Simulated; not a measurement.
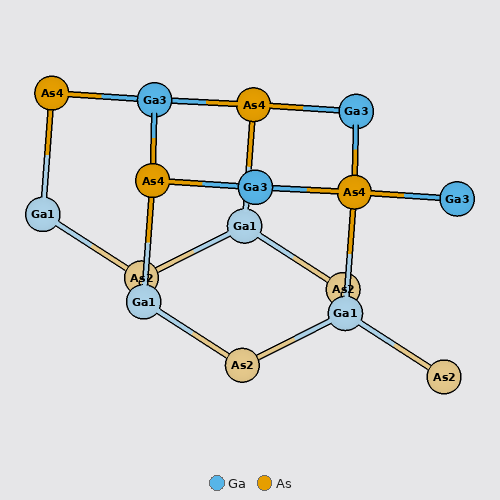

The system is a bilayer of two GaAs sheets of the honeycomb type, the upper one turned by 180 degrees about the normal (4 atoms in the cell); the picture shows the structure at the first grid point; the lower layer is drawn fainter. The upper layer of a bilayer is slid over the lower one; relaxed at each slide: the heights of all atoms; the origin of the map has As4 above Ga1. Places are given modulo a cell vector. The map is drawn in real space over the plane of the slide. The grid has 6 × 6 points; 10 points were computed and 26 follow by symmetry. Energies: meV/Å², counted from the lowest grid point. The relaxed layer distance jumps between some neighbouring points. Computed with DFT PBE+D3(BJ), scalar-relativistic, plane waves, PAW. Settings: cutoff 420 eV, k-mesh 9×9×1, gaussian smearing 0.05 eV, no spin polarisation.

Its coordinates:

```
CELL_PARAMETERS angstrom
4.02370 0.00000 0.00000
-2.01185 3.48463 0.00000
0.00000 0.00000 18.67499
ATOMIC_POSITIONS crystal
Ga 0.33334 0.66667 0.27773
As 0.66667 0.33332 0.24096
Ga 0.66667 0.33332 0.45586
As 0.33334 0.66667 0.42413
```

Range: slide of the upper layer along the first cell vector from 0.000 to 0.833; slide of the upper layer along the second cell vector from 0.000 to 0.833.

**What landscape does the calculation give?**

The lowest grid point is at (0/6, 0/6) of the cell vectors. The highest grid point, (2/6, 4/6) of the cell vectors, lies 17.6 meV/Å² above the lowest. Facing atoms of the upper layer at the lowest point: As above Ga; at the highest: As above As of a deeper plane. The relaxed distance between the facing planes is 2.73 Å at the lowest and 3.55 Å at the highest point.

| second ↓, first → | 0/6 | 1/6 | 2/6 | 3/6 | 4/6 | 5/6 |
| --- | --- | --- | --- | --- | --- | --- |
| 5/6 | 2.7 | 10.7 | 15.9 | 15.9 | 10.7 | 2.7 |
| 4/6 | 9.5 | 15.9 | 17.6 | 15.9 | 9.5 | 5.1 |
| 3/6 | 12.7 | 15.9 | 15.9 | 12.7 | 8.5 | 8.5 |
| 2/6 | 9.5 | 10.7 | 9.5 | 8.5 | 8.2 | 8.5 |
| 1/6 | 2.7 | 2.7 | 5.1 | 8.5 | 8.5 | 5.1 |
| 0/6 | 0.0 | 2.7 | 9.5 | 12.7 | 9.5 | 2.7 |

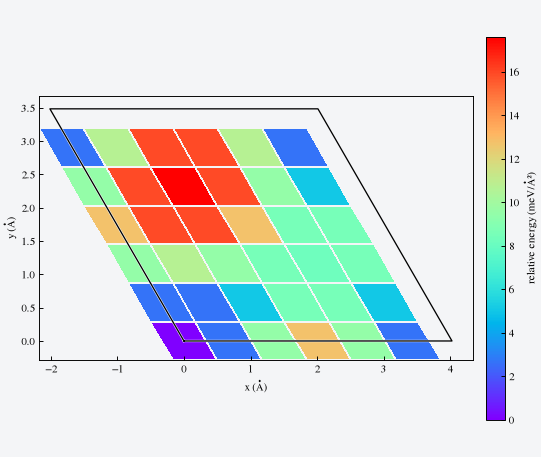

The picture shows one coloured cell a grid point, the outline of one cell of the plane.

Each point was launched as `dft run input.yaml --threads 1 --pin off --max-ram 3072MiB --backend cpu --events-out ev --progress --plain --runs-dir out`. The whole map (10 points run) took 44 min on 1 thread of Arm Neoverse N1, on a shared host.
